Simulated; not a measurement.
**YS (CsCl type): a single-point run**

Aim: a sound single-point run of YS (CsCl type). The structure is shown as the input types it.

Computed with an electronic-structure code (DFT PBE, scalar-relativistic, plane waves, PAW, unless a step's input says otherwise).

2 further runs of the same task are left out: 2 that didn't finish.

## Step 1: The structure to begin with

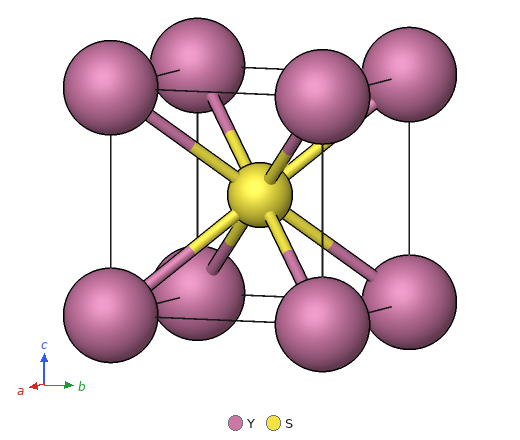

The starting structure, seen slightly off an axis (yttrium pink, sulfur yellow). Atoms on the faces are drawn again on the opposite ones.

As a file:

```cif
data_structure
_symmetry_space_group_name_H-M 'Pm-3m'
_symmetry_Int_Tables_number 221
_cell_length_a 3.4089
_cell_length_b 3.4089
_cell_length_c 3.4089
_cell_angle_alpha 90.000
_cell_angle_beta 90.000
_cell_angle_gamma 90.000
_cell_volume 39.61
loop_
_atom_site_label
_atom_site_type_symbol
_atom_site_symmetry_multiplicity
_atom_site_Wyckoff_symbol
_atom_site_fract_x
_atom_site_fract_y
_atom_site_fract_z
_atom_site_occupancy
Y1 Y 1 a 0.00000 0.00000 0.00000 1
S1 S 1 b 0.50000 0.50000 0.50000 1
```

## Step 2: The calculation

The input, input.yaml:

```yaml
crystal:
  lattice:
    - [3.4088832752, 0.0, 0.0]
    - [0.0, 3.4088832752, 0.0]
    - [0.0, 0.0, 3.4088832752]
  atoms:
    - { symbol: "Y", position: [0.0, 0.0, 0.0] }
    - { symbol: S, position: [0.5, 0.5, 0.5] }
basis:
  ecutwfc: "40 Ry/bohr"
  ecutrho_ratio: 4
kpoints:
  mp_grid: { grid: [10, 10, 10] }
hamiltonian:
  xc: pbe
scf:
  occupations: { method: gaussian, width: 0.05 }
  max_iter: 80
output:
  forces: true
  stress: true
```

On the command line:

```bash
> dft run input.yaml --threads 2 --pin off --max-ram 2662MiB --backend cpu --events-out ev --progress --plain --runs-dir out
```

The log of the run:

```text
Error: YAML parse error: error: line 10 column 12: unknown unit factor `Ry/bohr`
  --> <input>:10:12
   |
 8 |     - { symbol: S, position: [0.5, 0.5, 0.5] }
 9 | basis:
10 |   ecutwfc: "40 Ry/bohr"
   |            ^ unknown unit factor `Ry/bohr`
11 |   ecutrho_ratio: 4
12 | kpoints:
   |
```

Run time: 0.02 s. Hardware: 2 threads of Arm Neoverse V2, shared host; peak memory 0.021 GiB.

## Step 3: Diagnosis

The run ended at the input check. The line that matters: «line 10 column 12: unknown unit factor `Ry/bohr`»

In the input, basis.ecutwfc is 40 Ry/bohr. A slip in the unit of the value.

The cure: set basis.ecutwfc to 420.

## Step 4: Second try

Besides the cure, the input differs in scf.max_iter, output requests.

input.yaml: that of step 2 with these lines changed.

```diff
@@ -9,3 +9,3 @@
 basis:
-  ecutwfc: "40 Ry/bohr"
+  ecutwfc: 420
   ecutrho_ratio: 4
@@ -17,3 +17,2 @@
   occupations: { method: gaussian, width: 0.05 }
-  max_iter: 80
 output:
@@ -21 +20,2 @@
   stress: true
+  eigenvalues: true
```

On the command line:

```bash
> dft run input.yaml --threads 2 --pin off --max-ram 2662MiB --backend cpu --events-out ev --progress --plain --runs-dir out
```

The main lines of its log:

```text
[...]
Basis set: ecut = 420 eV, 751 PW (Γ), exchange–correlation on 48×48×48 points (8 copies of the dense FFT grid, shifted against one another)
[...]
k-points: 56 of 1000
[...]
SCF iter   1: F=—  HF=-4754.054618 eV  |F-HF|=—  |Δ(HF+E_count)|=         —  Δρ=5.43e-3  dr2=2.17e-2  ethr=1.77e-3  ⟨swp⟩=5.6  Hψ=3949  notcnv=0
preconditioner: auto → none  [metal: Δε(μ)=0.030 eV  Ē_g=9.012 eV  σ=0.050 eV  W_gap=0.32  n_scr=6 (ndim 8)  ℏωp=17.7 eV  f_vac=0.000  D(μ)=2.15/eV (n_scr^D=18)  sad-step TF]
SCF iter   2: F=—  HF=-4754.049323 eV  |F-HF|=—  |Δ(HF+E_count)|=   5.29e-3  Δρ=2.27e-3  dr2=2.31e-3  ethr=1.28e-4  ⟨swp⟩=1.2  Hψ=1193  notcnv=0  defer=1
[...]
SCF iter   5: F=—  HF=-4754.049409 eV  |F-HF|=—  |Δ(HF+E_count)|=   1.32e-4  Δρ=1.44e-5  dr2=1.21e-7  ethr=6.06e-9  ⟨swp⟩=2.9  Hψ=1191  notcnv=0  defer=1
SCF iter   6: F=-4754.049409 eV  HF=-4754.049409 eV  |F-HF|=1.37e-8  |Δ(HF+E_count)|=   2.71e-8  Δρ=4.62e-6  dr2=1.65e-8  ethr=5.88e-10  ⟨swp⟩=5.7  Hψ=2897  notcnv=0
[...]
SCF converged after 6 iterations
Free energy (F): -4754.049409 eV
[...]
E sigma→0 (E₀):  -4754.048133 eV
[...]
Fermi energy:    12.678356 eV
[...]
  P = ⅓ Tr σ = -0.0917 GPa (-0.917 kbar)
[...]
```

Wall time 0.71 s (2 threads of Arm Neoverse V2, shared host); peak memory 0.3 GiB.

## Step 5: Summary of results

| quantity | value |
| --- | --- |
| first try | refused |
| cause | wrong unit |
| second try | converged, 6 SCF cycles |
| energy (zero set by the potentials) | -4754.0494 eV |
| pressure | -0.09 GPa |
| gap on the mesh | none (metal on this mesh) |
| largest force | 0.000 eV/Å |

What this shows: The mended input goes through in 6 SCF cycles.
